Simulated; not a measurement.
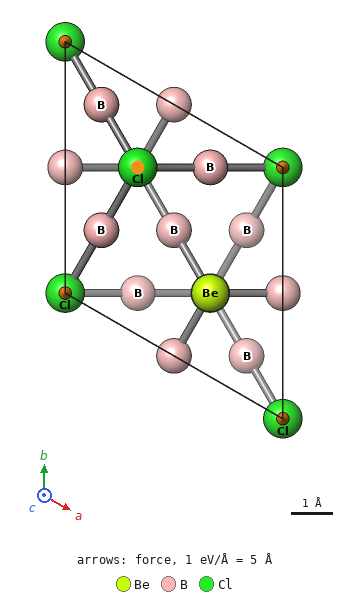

Starting geometry of crystalline BeB₃Cl₂ (a generated structure, set up in R-3m) with the computed forces as orange arrows. Style: ball-and-stick. Shown: the conventional cell (3 times the calculation's cell), along the c axis. Lengths and directions refer to the drawn axes.

The calculation used DFT PBE, scalar-relativistic, plane waves, PAW. (plane-wave cutoff 420 eV; k-point mesh 8 × 8 × 8; occupations gaussian; smearing width 0.1 eV; no spin polarisation; cell and atoms relaxed; force threshold 0.01 eV/Å; at most 80 steps)

**What follows when this structure is relaxed?**

It isn't relaxed: the largest force vector, on Cl atoms, is 0.17 eV/Å. The atoms end up moving mostly along the starting forces (cosine between the two patterns 1.00). Over 13 accepted moves (15 points after the start) the energy falls by 2.176 eV per cell of the calculation. The largest force component goes from 0.17 to under 0.0001 eV/Å. The pressure goes from 1.09 to −0.01 GPa. The SCF was repeated twice at an unchanged geometry on a basis and grid sized afresh for the cell, which shifted the energy by 0.142 eV per cell of the calculation at most. The largest moves relative to the cell, 0.18 Å, are those of Cl atoms. B and Be stay in place. The volume changes by +51.7 %, with a = b 6.178 → 8.211 Å (+32.9 %), c 7.566 → 6.496 Å (−14.1 %). Among the contacts that change: B–Cl 1.891 → 2.397 Å, Be–Cl 1.892 → 1.808 Å. The space group stays R-3m (No. 166).

The PBE cell relaxation behind this (6 atoms in its input) needed 1.8 min of wall time on one thread of Arm Neoverse V2, with a peak memory of 0.45 GiB. Command: `dft run input.yaml --threads 1 --pin off --max-ram 2048MiB --backend cpu --events-out ev --progress --plain --runs-dir out`. The host was shared, so the time is rough. The program was a development build.
